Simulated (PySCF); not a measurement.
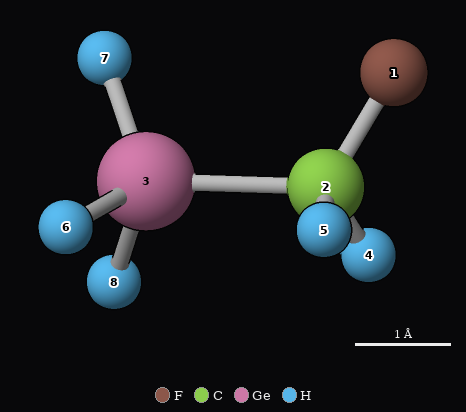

Fig. 1: The input geometry (ball-and-stick view, seen at a tilt; atoms are numbered from 1 in the order of the input). Sticks mark near contacts. Bond lengths as drawn: C–F 1.40 Å, C–Ge 1.96 Å, C–H 1.05 to 1.08 Å and Ge–H 1.46 to 1.55 Å.

CH₅FGe: NMR shielding calculation

System: CH₅FGe.
Method: GIAO PBE0/pcSseg-1 NMR shielding, non-relativistic, gas phase (PySCF 2.14.0).

The geometry comes from this level: GFN2-xTB, MD frame at 250 fs, 600 K. It belongs to a series of runs on one base structure; here: MD frame at 250 fs, 600 K. Figures and captions count atoms from 1; the log counts them from 0 in places.

**The input**
```
{"job": {"kind": "nmr", "xc": "PBE0", "basis": "pcSseg-1", "pop": false}, "charge": 0, "multiplicity": 1}
F     -1.571500     0.444600    -0.060000
C     -0.674300    -0.597800     0.201100
Ge     1.182100    -0.373100    -0.370000
H     -0.645700    -0.834600     1.228200
H     -0.964000    -1.508400    -0.294500
H      1.528200    -1.474200    -1.407100
H      1.492000     0.971200    -0.851400
H      2.165200    -0.692900     0.779900
```

The first line tells a small driver script what to run in PySCF; the rest is the geometry in Å.

Run on 1 CPU thread, shared host.

Run as:
```bash
OMP_NUM_THREADS=1 python <driver script> task.json out
```

**The program's output**
```
coarse grid: 30256 points
cycle   1  E = -2217.2194906840  dE = -5.932e-01  |g| = 9.075e-01  |ddm| = 2.454e+00
cycle   2  E = -2217.1831533792  dE =  3.634e-02  |g| = 9.861e-01  |ddm| = 8.470e-01
cycle   3  E = -2217.2765499050  dE = -9.340e-02  |g| = 1.328e-01  |ddm| = 5.594e-01
cycle   4  E = -2217.2788280291  dE = -2.278e-03  |g| = 5.141e-02  |ddm| = 7.853e-02
cycle   5  E = -2217.2791412437  dE = -3.132e-04  |g| = 4.515e-03  |ddm| = 2.598e-02
cycle   6  E = -2217.2791447219  dE = -3.478e-06  |g| = 1.100e-03  |ddm| = 4.611e-03
final grid: 62712 points
cycle   7  E = -2217.2791623556  dE =  7.024e-08  |g| = 1.236e-03  |ddm| = 1.914e-03
cycle   8  E = -2217.2791621979  dE =  1.578e-07  |g| = 1.481e-03  |ddm| = 2.256e-03
cycle   9  E = -2217.2791627366  dE = -5.388e-07  |g| = 1.276e-04  |ddm| = 1.189e-03
cycle  10  E = -2217.2791627386  dE = -1.935e-09  |g| = 2.016e-05  |ddm| = 6.457e-05
cycle  11  E = -2217.2791627386  dE = -4.502e-11  |g| = 2.507e-06  |ddm| = 1.115e-05
```

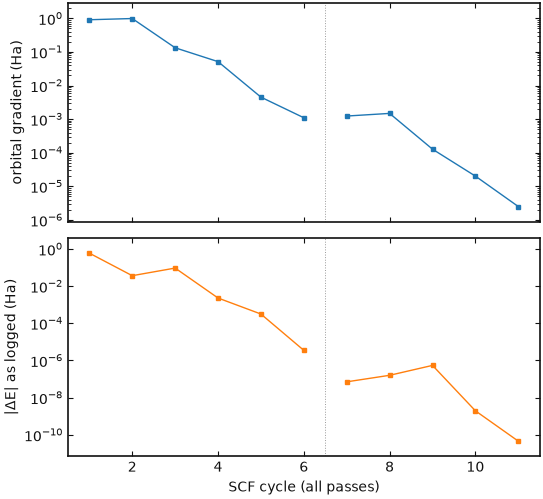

Fig. 2: Convergence of the self-consistent field: orbital gradient and size of the energy change against the SCF cycle. The dotted line marks the change from a coarse to the final integration grid. The first 6 cycles use a coarse grid, the final grid takes over at cycle 7, and the field converges after 11 cycles in all.

```
converged SCF energy = -2217.2791627386

GIAO shielding tensors (ppm)
atom      isotropic    diamagn.    paramagn.     s11        s22        s33       span
  0 F      468.343     472.587      -4.244    421.925    487.508    495.596     73.671
  1 C      116.913     243.901    -126.988     57.197     91.231    202.311    145.115
  2 Ge    1568.884    2755.527   -1186.643   1477.940   1526.923   1701.789    223.849
  3 H       27.469      29.721      -2.252     21.372     29.310     31.724     10.352
  4 H       27.037      28.839      -1.802     20.922     29.073     31.116     10.194
  5 H       27.297      27.808      -0.511     21.064     22.734     38.093     17.029
  6 H       28.189      29.110      -0.921     21.908     22.827     39.832     17.924
  7 H       27.440      28.029      -0.590     21.325     22.690     38.303     16.978
```

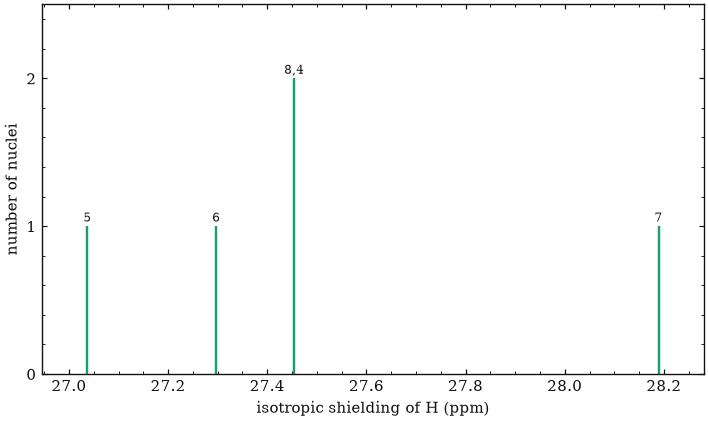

Fig. 3: Isotropic shieldings of the hydrogen nuclei in this fixed geometry, labelled by atom number; shielding grows to the right, so chemical shift grows to the left. The least shielded is H5 (27.0 ppm), the most shielded H7 (28.2 ppm).

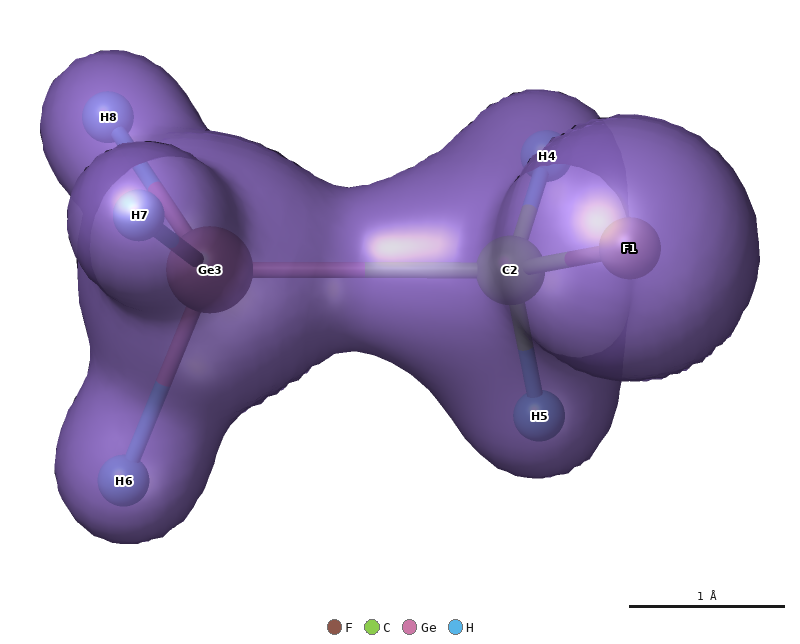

Fig. 4: Isosurface of the total electron density at 0.5 e/Å³ (purple), seen from the side. At this value the surface is in one piece. On the grid the lowest density along these lines, outside the cores, is 1.6 e/Å³ (C–F, 1.40 Å), 0.89 e/Å³ (C–Ge, 1.96 Å), 2.1 e/Å³ (C–H, 1.05 Å) and 1 e/Å³ (Ge–H, 1.46 Å).

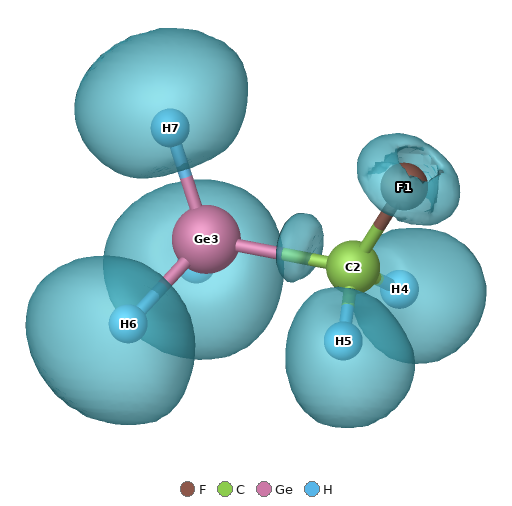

Fig. 5: Isosurface of the electron localisation function at 0.85 (cyan), seen at a tilt. Core shells and regions of very low density are left out. Along the contacts the grid gives the following. C–Ge (1.96 Å): the ELF peaks at about 0.95 in the valence shell of C, 0.7 Å from its nucleus, and is about 0.75 at the midpoint.

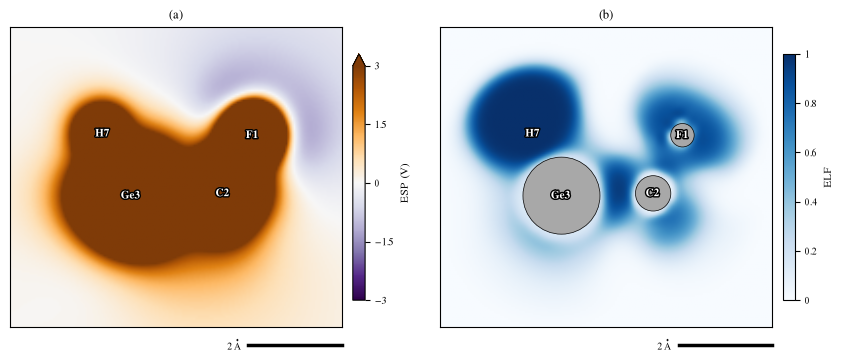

Fig. 6: (a) molecular electrostatic potential; (b) ELF on the plane of atoms C2, Ge3 and H7. Grey discs, where drawn, cover atomic cores. Atoms in the plane: F, C, Ge and H. C–Ge (1.96 Å): the ELF peaks at about 0.95 in the valence shell of C, 0.7 Å from its nucleus, and is about 0.75 at the midpoint. Ge–H (1.46 Å): the ELF climbs to about 1 towards the hydrogen, as it does in any bond to H.

**Summary**

- outcome: converged
- total energy: −2217.279163 hartree
- HOMO: −8.66 eV
- LUMO: 0.86 eV
- dipole moment: 1.45 D
- isotropic shielding, F: 468.3 ppm
- isotropic shielding, C: 116.9 ppm
- isotropic shielding, Ge: 1568.9 ppm
- isotropic shielding, H: 27.0 to 28.2 ppm
- wall time: 21 s
- peak memory: 0.45 GiB

**Notes**

Spin–orbit coupling is left out, which matters for the heavy atoms.

Hardware: one thread of Intel Xeon at 2.5 GHz. The machine was shared with other jobs.
